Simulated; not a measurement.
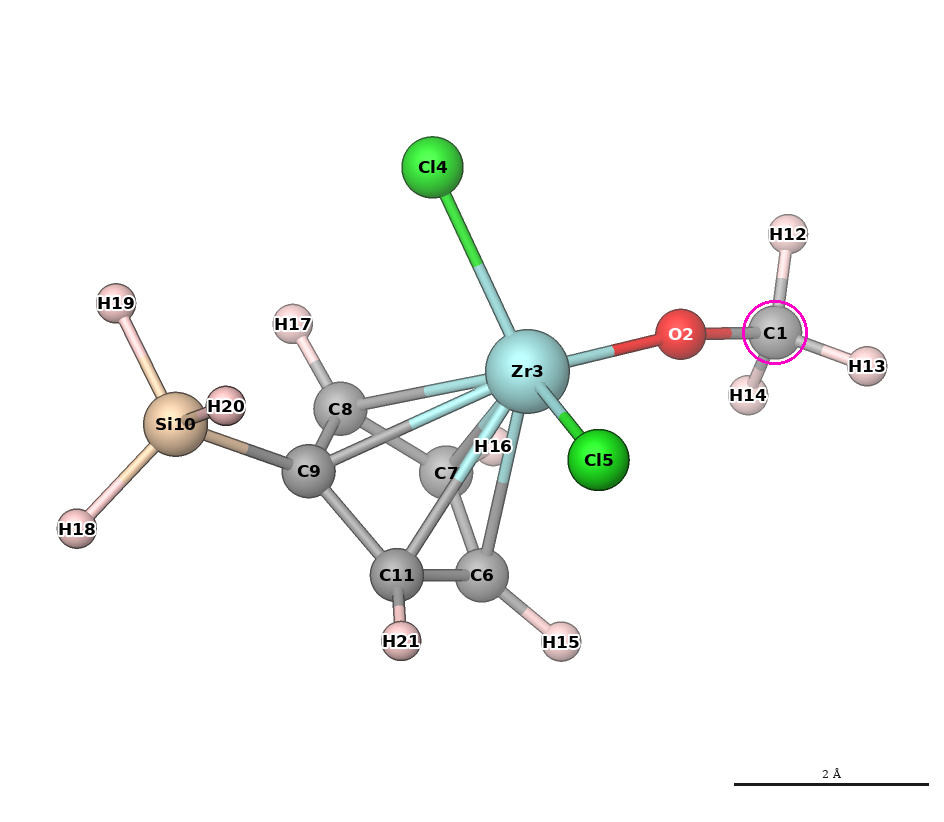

Orthographic view. Atoms fade into the background with distance from the viewer. The species is neutral and a spin singlet. Computed geometry: PBE0-D4/def2-TZVP optimisation. No frequency run is at hand to confirm it as a minimum.

> Which atoms are bonded to the circled atom?

The circled atom is C1; it is bonded to O2, H12, H13, H14.

> Of C9 and Si10, which is nearer the viewer?

Si10; the bond to C9 points away from the viewer, so it looks shorter than its 1.87 Å.

> What is the shortest path along bonds from the circled atom to C9?

C1–O2–Zr3–C9, 3 bonds; through space the two are 5.30 Å apart.

The PBE0-D4/def2-TZVP relaxation behind this (21 atoms in its input) took 4 min (wall time) on one NVIDIA H100 GPU, with 4 threads (processor not recorded). The GPU was shared with other jobs. The program was a development build.
